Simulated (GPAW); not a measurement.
# C2H5B (charge +1): property calculation

The run: property calculation of C2H5B, charge +1, multiplicity 2. Method and program: PBE/real-space grid, UKS, scalar-relativistic datasets (GPAW 26.7.0).

The geometry comes from this level: GFN2-xTB.

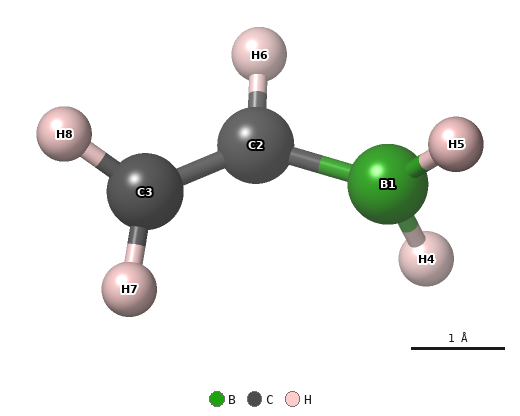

Fig. 1: The structure (ball-and-stick view, seen on its broad side; atoms are numbered from 1 in the order of the input). Bond lengths as drawn: B–C 1.51 Å, B–H 1.17 to 1.18 Å, C–C 1.34 Å and C–H 1.08 to 1.10 Å.

Input file (gs_sp.py)
```python
from ase import Atoms
from gpaw import GPAW

atoms = Atoms(['B', 'C', 'C', 'H', 'H', 'H', 'H', 'H'],
    positions=[[ -0.894150,   0.775980,  -0.610660],
               [  0.137510,   0.177030,   0.318180],
               [  0.827730,  -0.967230,   0.355970],
               [ -1.996510,   0.402290,  -0.443950],
               [ -0.718060,   1.598940,  -1.419310],
               [  0.365890,   0.945590,   1.074650],
               [  0.469990,  -1.887060,  -0.094730],
               [  1.807600,  -1.045530,   0.819850]])
atoms.center(vacuum=4.5)
atoms.set_initial_magnetic_moments([0.333333, 0.333333, 0.333333, 0.0, 0.0, 0.0, 0.0, 0.0])

gpaw_calc = GPAW(mode='fd',
                 h=0.2,
                 xc='PBE',
                 charge=1,
                 occupations={'name': 'fermi-dirac', 'width': 0.02, 'fixmagmom': True},
                 maxiter=100,
                 symmetry='off',
                 txt='-')
atoms.calc = gpaw_calc

energy = atoms.get_potential_energy()
print(f'Energy                  {energy:.5f} eV')
forces = atoms.get_forces()
print('Forces (eV/Ang)')
for symbol, f in zip(atoms.symbols, forces):
    print(f'{symbol:2} {f[0]:9.4f} {f[1]:9.4f} {f[2]:9.4f}')
```

Hardware: 1 thread of AMD EPYC (Zen 5), 32 GiB of memory available, shared host.

Run as:
```bash
python gs_sp.py > gs_sp.log
```

Output
```
__  _  _
 | _ |_)|_||  |
 |__||  | ||/\| - 26.7.0

units:  Angstrom and eV
cores:  1
OpenMP: False

Versions:
  Python: 3.12.14
  ASE:    3.29.0
  Numpy:  2.5.5
  Scipy:  1.18.1
  Libxc:  7.0.0

        _gpaw.cpython-312-x86_64-linux-gnu.so

Input parameters:
  mode=FD(),
  charge=1,
  h=0.2,
  maxiter=100,
  occupations=Occupations(name='fermi-dirac', width=0.02, fixmagmom=True),
  symmetry=Symmetry(point_group=False, time_reversal=False),
  xc=XC(name='PBE')

Diagonalizing LCAO Hamiltonian
Converting LCAO to fd mode
         .------------------------------.
        /|                              |
       / |                              |
      /  |                              |
     /   |                              |
    /    |                              |
   /     |                              |
  /      |                              |
 *       |                              |
 |       |            H                 |
 |       |           C   H              |
 |       |      H  BH C                 |
 |       |           H                  |
 |       |                              |
 |       .------------------------------.
 |      /                              /
 |     /                              /
 |    /                              /
 |   /                              /
 |  /                              /
 | /                              /
 |/                              /
 *------------------------------*

Atoms  # Å, Bohr magnetons
|   | symbol |        x |        y |        z |    initial magnetic moments |
|---|--------|----------|----------|----------|-----------------------------|
| 0 |      B | 5.602360 | 7.163040 | 5.308650 | ( 0.0000,  0.0000,  0.3333) |
| 1 |      C | 6.634020 | 6.564090 | 6.237490 | ( 0.0000,  0.0000,  0.3333) |
| 2 |      C | 7.324240 | 5.419830 | 6.275280 | ( 0.0000,  0.0000,  0.3333) |
| 3 |      H | 4.500000 | 6.789350 | 5.475360 | ( 0.0000,  0.0000,  0.0000) |
| 4 |      H | 5.778450 | 7.986000 | 4.500000 | ( 0.0000,  0.0000,  0.0000) |
| 5 |      H | 6.862400 | 7.332650 | 6.993960 | ( 0.0000,  0.0000,  0.0000) |
| 6 |      H | 6.966500 | 4.500000 | 5.824580 | ( 0.0000,  0.0000,  0.0000) |
| 7 |      H | 8.304110 | 5.341530 | 6.739160 | ( 0.0000,  0.0000,  0.0000) |

Unit cell  # Å
| periodic |         x |         y |         z |   lengths |    angles |
|----------|-----------|-----------|-----------|-----------|-----------|
|       no | 12.804110 |  0.000000 |  0.000000 | 12.804110 | 90.000000 |
|       no |  0.000000 | 12.486000 |  0.000000 | 12.486000 | 90.000000 |
|       no |  0.000000 |  0.000000 | 11.493960 | 11.493960 | 90.000000 |

Number of symmetries: 1
Symmetry operations  # r_c * U_cc + t_c -> r_c
|   | kind |            matrix            |
|---|------|------------------------------|
| 0 |  E   |  1, 0, 0,  0, 1, 0,  0, 0, 1 |

BZ-sampling:
  Number of BZ points: 1
  Number of IBZ points: 1

  Monkhorst-Pack size: [1, 1, 1]
  Monkhorst-Pack shift: [0, 0, 0]

K-points  # in reciprocal-cell coordinates
|   |                                coordinates |     weight |
|---|--------------------------------------------|------------|
| 0 | (  0.00000000,   0.00000000,   0.00000000) | 1.00000000 |

Uniform wave function grid shape: (np.int64(63), np.int64(63), np.int64(55))
Spin-components: 2 (collinear spins)
Bands:           14
Projectors:      30
Spin-degeneracy: 1
Datatype:        float64

  Storage: CPU
  Wave functions: 48_898_080 bytes (48_898_080 per core)

Parallelization:
  kpt:    1
  domain: 1
  band:   1

Density:
  Valence electrons: 16.0
  Components: 2
  Grid points: [64 64 56]
  Charge: 1.0  # |e|

Potential:
  Grid points: [64 64 56]

species:
  B:
    name:    Boron
    Z:       5.0
    valence: 3
    core:    2
    charge:  0.0  # [|e|]
    file:    B.PBE.gz
    compensation charges:
      type: gauss
      rc: 0.20  # [Å]
      lmax: 2
    cutoffs:
      filter: 1.14  # [Å]
      core: 1.38  # [Å]
    projectors
    | kind |    occ | energy [eV] | rcut [Å] |
    |------|--------|-------------|----------|
    |   2s |  2.000 |      -9.443 |    0.635 |
    |   2p |  1.000 |      -3.606 |    0.635 |
    |    s |        |      17.768 |    0.635 |
    |    p |        |      23.605 |    0.635 |
    |    d |        |       0.000 |    0.635 |

    Using partial waves for B as LCAO basis

  C:
    name:    Carbon
    Z:       6.0
    valence: 4
    core:    2
    charge:  0.0  # [|e|]
    file:    C.PBE.gz
    compensation charges:
      type: gauss
      rc: 0.20  # [Å]
      lmax: 2
    cutoffs:
      filter: 1.14  # [Å]
      core: 1.14  # [Å]
    projectors
    | kind |    occ | energy [eV] | rcut [Å] |
    |------|--------|-------------|----------|
    |   2s |  2.000 |     -13.751 |    0.635 |
    |   2p |  2.000 |      -5.284 |    0.635 |
    |    s |        |      13.461 |    0.635 |
    |    p |        |      21.927 |    0.635 |
    |    d |        |       0.000 |    0.635 |

    Using partial waves for C as LCAO basis

  H:
    name:    Hydrogen
    Z:       1.0
    valence: 1
    core:    0
    charge:  0.0  # [|e|]
    file:    H.PBE.gz
    compensation charges:
      type: gauss
      rc: 0.15  # [Å]
      lmax: 2
    cutoffs:
      filter: 0.85  # [Å]
      core: 0.53  # [Å]
    projectors
    | kind |    occ | energy [eV] | rcut [Å] |
    |------|--------|-------------|----------|
    |   1s |  1.000 |      -6.494 |    0.476 |
    |    s |        |      20.717 |    0.476 |
    |    p |        |       0.000 |    0.476 |

    Using partial waves for H as LCAO basis

Reference energy: -2787.196609  # eV

eigensolver:
  PPCG
  Converge bands: occupied
  niter=2

density mixing:
  MSR1-Mixer
  Pratt-step length: 0.05
  Maximum mixing coefficient: 0.75
  Old densities: 10
  SVD Regularization: 0.005
  Good broyden scale: 1.0
  Trust region scale: 1.0
  Backstep threshold: 4.0
  History deletion threshold: 6.0
  Fourier metric: weight=20.0, sigma=0.015

occupation numbers:
  Fixed magnetic moment: 1.000
  Fermi-Dirac:
    width: 0.0200  # eV

FastPoissonSolver using
    Stencil: 6*3+1=19 point O(h^6) finite-difference Laplacian
    FFT axes: []
    FST axes: [np.int64(2), np.int64(0), np.int64(1)]

xc functional:
  name: PBE with 2 nearest neighbor stencil
interpolation: tri-quintic # 5. degree polynomial

Initialization done in: 2.184 s

convergence criteria:
- Maximum [total energy] change in last 3 cyles: 0.0005 eV / valence electron
- Maximum integral of absolute [dens]ity change: 0.0001 electrons / valence electron
- Maximum integral of absolute [eigenst]ate change: 4e-08 eV^2 / valence electron
maximum number of iterations: 100

SCF iterations
|iter     |     time |      energy | eigst |  dens |  magmom |
|---------|----------|-------------|-------|-------|---------|
|iter:   1| 00:00:04 |  -36.901963 | +1.34 |       |  +0.9939|
|iter:   2| 00:00:05 |  -36.232764 | +0.13 | -0.42 |  +0.9942|
|iter:   3| 00:00:07 |  -31.705260 | +0.58 | -0.44 |  +0.9987|
|iter:   4| 00:00:09 |  -31.602782 | +0.58 | -0.86 |  +0.9993|
|iter:   5| 00:00:11 |  -31.266757 | -0.28 | -1.06 |  +0.9994|
|iter:   6| 00:00:12 |  -31.291181 | -0.55 | -1.40 |  +1.0000|
|iter:   7| 00:00:14 |  -31.275699 | -1.56 | -1.71 |  +1.0000|
|iter:   8| 00:00:16 |  -31.276160 | -2.05 | -2.22 |  +1.0000|
|iter:   9| 00:00:17 |  -31.275945c| -2.99 | -2.38 |  +1.0000|
|iter:  10| 00:00:19 |  -31.275977c| -3.70 | -2.99 |  +1.0000|
|iter:  11| 00:00:21 |  -31.275989c| -4.44 | -3.30 |  +1.0000|
|iter:  12| 00:00:23 |  -31.275992c| -4.84 | -3.63 |  +1.0000|
|iter:  13| 00:00:24 |  -31.275993c| -5.48 | -4.09c|  +1.0000|
|iter:  14| 00:00:26 |  -31.275993c| -6.12 | -4.55c|  +1.0000|
|iter:  15| 00:00:28 |  -31.275993c| -6.72 | -4.93c|  +1.0000|
|iter:  16| 00:00:30 |  -31.275993c| -7.35 | -5.33c|  +1.0000|
|iter:  17| 00:00:31 |  -31.275993c| -7.68c| -5.63c|  +1.0000|

Converged in 17 steps
SCF loop duration: 28.386 s (1.670 s/step)
Energy contributions relative to reference atoms: (reference = -2787.196609)

Energy contributions:
  Kinetic:          36.537374
  Coulomb:         -38.865228
  Zero:              0.241729
  External:          0.000000
  Xc:              -29.189867
  Entropy:          -0.000000
  Spinorbit:         0.000000
  ----------------------------
  Free energy:     -31.275993
  Extrapolated:    -31.275993

dipole moment: (6.601213, 6.315175, 6.024469)  # |e|*Ang

Total magnetic moment: (0.000000, 0.000000, 0.999999)

Local magnetic moments
|        x |        y |        z |
|----------|----------|----------|
| 0.000000 | 0.000000 | 0.023394 |  # B    0
| 0.000000 | 0.000000 | 0.101601 |  # C    1
| 0.000000 | 0.000000 | 0.152852 |  # C    2
| 0.000000 | 0.000000 | 0.052601 |  # H    3
| 0.000000 | 0.000000 | 0.016249 |  # H    4
| 0.000000 | 0.000000 | 0.017536 |  # H    5
| 0.000000 | 0.000000 | 0.005837 |  # H    6
| 0.000000 | 0.000000 | 0.005842 |  # H    7

Fermi levels: -13.334, -12.855
Eigenvalues  # (at kpt = [0.000, 0.000, 0.000])
| band index |      eig [eV] | occ [0-1] |      eig [eV] | occ [0-1] |
|------------|---------------|-----------|---------------|-----------|
|          0 |       -26.917 |     1.000 |       -26.371 |     1.000 |
|          1 |       -22.164 |     1.000 |       -21.817 |     1.000 |
|          2 |       -19.235 |     1.000 |       -18.954 |     1.000 |
|          3 |       -18.431 |     1.000 |       -18.177 |     1.000 |
|          4 |       -17.055 |     1.000 |       -16.810 |     1.000 |
|          5 |       -15.943 |     1.000 |       -15.406 |     1.000 |
|          6 |       -15.232 |     1.000 |       -15.027 |     1.000 |
|          7 |       -13.624 |     1.000 |       -12.565 |     0.000 |
|          8 |        -9.240 |     0.000 |        -8.881 |     0.000 |
|          9 |        -8.546 |     0.000 |        -7.882 |     0.000 |
|         10 |        -4.750 |     0.000 |        -4.624 |     0.000 |
|         11 |        -4.162 |     0.000 |        -4.010 |     0.000 |
|         12 |        -3.585 |     0.000 |        -3.454 |     0.000 |
|         13 |        -3.135 |     0.000 |        -3.013 |     0.000 |

Gap: 1.059 eV
Transition (v -> c):
  (s=0, k=0, n=7, [0.00, 0.00, 0.00]) -> (s=1, k=0, n=7, [0.00, 0.00, 0.00])
No difference between direct/indirect transitions
vacuum-level: 0.000  # V
Energy                  -31.27599 eV

Forces  # eV/Ang
|        x |        y |        z |
|----------|----------|----------|
|  0.83505 | -0.30962 |  0.10025 |  # B    0
| -0.95663 |  1.71561 | -0.22771 |  # C    1
|  0.86240 | -1.54455 | -0.04159 |  # C    2
| -0.98021 | -0.32153 |  0.26663 |  # H    3
|  0.15578 |  0.55201 | -0.55578 |  # H    4
| -0.00887 |  0.13064 |  0.48388 |  # H    5
| -0.27692 | -0.33277 | -0.10124 |  # H    6
|  0.34670 |  0.12428 |  0.08700 |  # H    7

Force computation time: 0.057  # s
Forces (eV/Ang)
B     0.8351   -0.3096    0.1002
C    -0.9566    1.7156   -0.2277
C     0.8624   -1.5445   -0.0416
H    -0.9802   -0.3215    0.2666
H     0.1558    0.5520   -0.5558
H    -0.0089    0.1306    0.4839
H    -0.2769   -0.3328   -0.1012
H     0.3467    0.1243    0.0870
```

Key numbers

```json
{"quantity": "outcome", "value": "converged"}
{"quantity": "energy relative to the program's reference atoms", "value": "−31.2760 eV"}
{"quantity": "largest force", "value": "1.977 eV/Å"}
{"quantity": "wall time", "value": "31 s"}
{"quantity": "peak memory", "value": "0.82 GiB"}
```
